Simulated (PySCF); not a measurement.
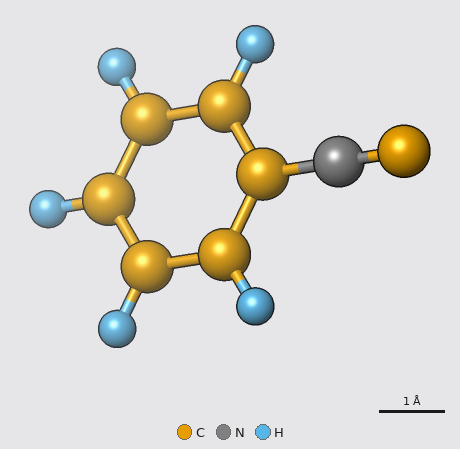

C7H5N, before the relaxation. A ball-and-stick model, seen at a tilt.

The start comes from GFN2-xTB.

The calculation used PBE0-D3(BJ)/def2-SVP geometry optimisation, gas phase in PySCF.

```xyz
13

C     3.5840    0.0608   -0.0168
N     2.4168    0.0442   -0.0117
C     1.0558    0.0201   -0.0058
C     0.3888   -1.2022    0.0212
C    -0.9928   -1.2191    0.0279
C    -1.7060   -0.0310    0.0076
C    -1.0370    1.1825   -0.0212
C     0.3444    1.2171   -0.0278
H     0.9580   -2.1196    0.0367
H    -1.5158   -2.1635    0.0482
H    -2.7853   -0.0507    0.0130
H    -1.5949    2.1069   -0.0384
H     0.8796    2.1549   -0.0506
```

### Predict the outcome.

After 2 geometry steps the energy has fallen by 0.83 kcal/mol. Largest force component: 1 eV/Å at the start, 0.018 eV/Å at the end. The atom that moves furthest after the best rigid fit is C1 (0.030 Å). Largest moves by element: C 0.030 Å, H 0.027 Å, N 0.021 Å. Near-neighbour distances that change, for instance: N2–C3 1.361 → 1.377 Å, C4–H9 1.080 → 1.091 Å, C4–C5 1.382 → 1.391 Å, C5–C6 1.386 → 1.395 Å. The run took about 19 core-seconds on a shared host.

Final geometry:

```xyz
13

C     3.6141    0.0627   -0.0179
N     2.4380    0.0439   -0.0126
C     1.0608    0.0199   -0.0062
C     0.3900   -1.2084    0.0217
C    -1.0009   -1.2260    0.0280
C    -1.7202   -0.0311    0.0066
C    -1.0454    1.1893   -0.0213
C     0.3452    1.2228   -0.0279
H     0.9693   -2.1330    0.0380
H    -1.5269   -2.1830    0.0497
H    -2.8122   -0.0510    0.0116
H    -1.6062    2.1264   -0.0380
H     0.8901    2.1679   -0.0494
```
